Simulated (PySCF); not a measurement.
NMR shielding calculation, with input and output: C5H7FO2

System: C5H7FO2.
Method: GIAO wB97X-D/pcSseg-1 NMR shielding, non-relativistic, IEF-PCM chloroform (PySCF 2.14.0).

The geometry comes from this level: PBE0-D3(BJ)/def2-SVP. Figures and captions count atoms from 1; the log counts them from 0 in places.

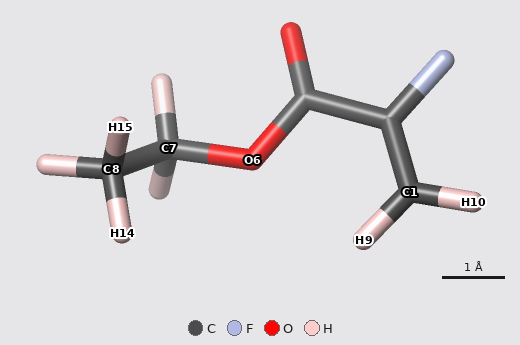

**Figure 1.** The structure as given in the input (stick view, seen at a tilt; atoms are numbered from 1 in the order of the input).

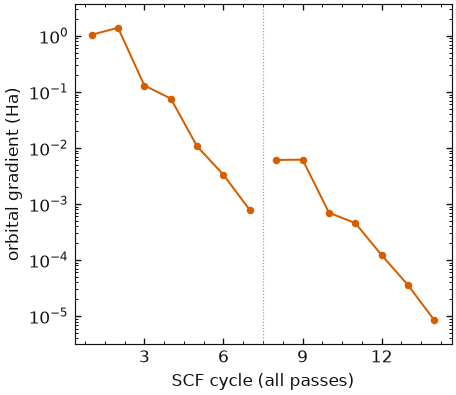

**Figure 2.** Convergence of the self-consistent field: orbital gradient against the SCF cycle. The dotted line marks the change from a coarse to the final integration grid. The first 7 cycles use a coarse grid, the final grid takes over at cycle 8, and the field converges after 14 cycles in all.

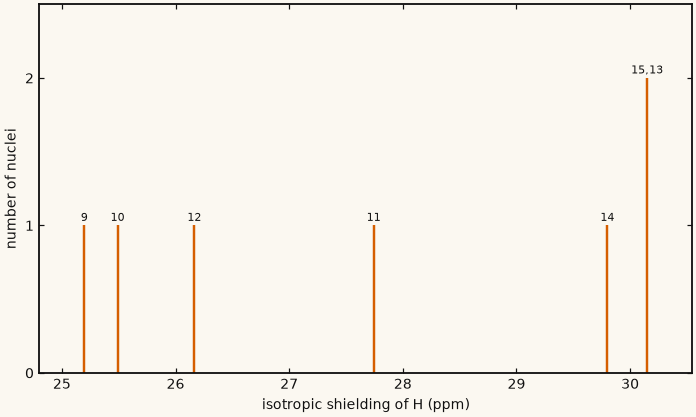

**Figure 3.** Isotropic shieldings of the hydrogen nuclei in this fixed geometry, labelled by atom number; shielding grows to the right, so chemical shift grows to the left. The least shielded is H9 (25.2 ppm), the most shielded H13 (30.2 ppm).

The input and output of the run follow.

Input file:
```
{"job": {"xc": "wB97X-D", "basis": "pcSseg-1", "solvent": "chloroform", "kind": "nmr", "pop": false}, "charge": 0, "multiplicity": 1}
C      2.691485    -0.052268    -0.054284
C      1.961149     0.498400     0.912512
F      2.515844     1.099634     1.953247
C      0.469005     0.522535     0.977620
O     -0.138511     1.024048     1.883385
O     -0.070856    -0.076800    -0.085598
C     -1.494444    -0.160746    -0.168114
C     -1.895606    -1.591796    -0.427480
H      2.192833    -0.536201    -0.891831
H      3.781385    -0.019618    -0.009670
H     -1.806896     0.497939    -0.993913
H     -1.924495     0.229054     0.765267
H     -2.985998    -1.658083    -0.559461
H     -1.415396    -1.978493    -1.338689
H     -1.611412    -2.239420     0.415300
```

The first line tells a small driver script what to run in PySCF; the rest is the geometry in Å.

Launch command:
```bash
OMP_NUM_THREADS=1 python <driver script> task.json out
```

What the program printed:
```
coarse grid: 13032 points
cycle   1  E = -444.5583732799  dE =  1.442e+00  |g| = 1.047e+00  |ddm| = 3.372e+00
cycle   2  E = -444.4346376571  dE =  1.237e-01  |g| = 1.399e+00  |ddm| = 1.422e+00
cycle   3  E = -444.7596332980  dE = -3.250e-01  |g| = 1.302e-01  |ddm| = 8.481e-01
cycle   4  E = -444.7617693778  dE = -2.136e-03  |g| = 7.620e-02  |ddm| = 1.078e-01
cycle   5  E = -444.7627331186  dE = -9.637e-04  |g| = 1.069e-02  |ddm| = 4.587e-02
cycle   6  E = -444.7627599720  dE = -2.685e-05  |g| = 3.318e-03  |ddm| = 1.169e-02
cycle   7  E = -444.7627631518  dE = -3.180e-06  |g| = 7.760e-04  |ddm| = 3.933e-03
final grid: 127664 points
cycle   8  E = -444.8381609626  dE = -1.721e-04  |g| = 6.116e-03  |ddm| = 3.994e-02
cycle   9  E = -444.8381628149  dE = -1.852e-06  |g| = 6.186e-03  |ddm| = 9.335e-03
cycle  10  E = -444.8381681416  dE = -5.327e-06  |g| = 6.988e-04  |ddm| = 3.511e-03
cycle  11  E = -444.8381682330  dE = -9.145e-08  |g| = 4.557e-04  |ddm| = 1.023e-03
cycle  12  E = -444.8381682736  dE = -4.063e-08  |g| = 1.220e-04  |ddm| = 3.416e-04
cycle  13  E = -444.8381682766  dE = -2.923e-09  |g| = 3.560e-05  |ddm| = 1.223e-04
cycle  14  E = -444.8381682771  dE = -5.030e-10  |g| = 8.377e-06  |ddm| = 5.691e-05
converged SCF energy = -444.8381682771

GIAO shielding tensors (ppm)
atom      isotropic    diamagn.    paramagn.     s11        s22        s33       span
  0 C       71.895     259.645    -187.750    -38.020     87.563    166.141    204.161
  1 C       22.283     252.751    -230.468    -80.108     70.959     75.999    156.107
  2 F      305.059     469.108    -164.049    222.290    298.825    394.063    171.773
  3 C       19.319     252.558    -233.239    -78.904     65.719     71.141    150.045
  4 O      -54.077     403.192    -457.269   -316.190   -201.316    355.275    671.465
  5 O      138.785     406.382    -267.597    -39.046    207.756    247.646    286.692
  6 C      125.290     245.824    -120.534     85.711    121.712    168.447     82.735
  7 C      168.092     247.022     -78.929    152.168    168.348    183.761     31.593
  8 H       25.198      33.072      -7.875     22.972     23.644     28.978      6.007
  9 H       25.490      26.535      -1.044     23.256     24.089     29.126      5.870
 10 H       27.744      30.546      -2.802     22.616     27.237     33.379     10.763
 11 H       26.166      31.365      -5.199     21.348     28.436     28.714      7.366
 12 H       30.154      26.924       3.230     26.116     27.123     37.221     11.105
 13 H       29.800      29.702       0.098     25.927     28.181     35.292      9.365
 14 H       30.146      29.685       0.461     26.260     28.561     35.618      9.357
```

Results in brief:

```csv
quantity,value
outcome,converged
total energy,−444.838168 hartree
HOMO,−9.90 eV
LUMO,0.37 eV
dipole moment,4.24 D
"isotropic shielding, C",19.3 to 168.1 ppm
"isotropic shielding, F",305.1 ppm
"isotropic shielding, O",−54.1 to 138.8 ppm
"isotropic shielding, H",25.2 to 30.2 ppm
hardware,"1 CPU thread, shared host"
wall time,29 s
peak memory,1.1 GiB
```

Hardware used: one thread of Arm Neoverse V1. The machine was shared with other jobs.
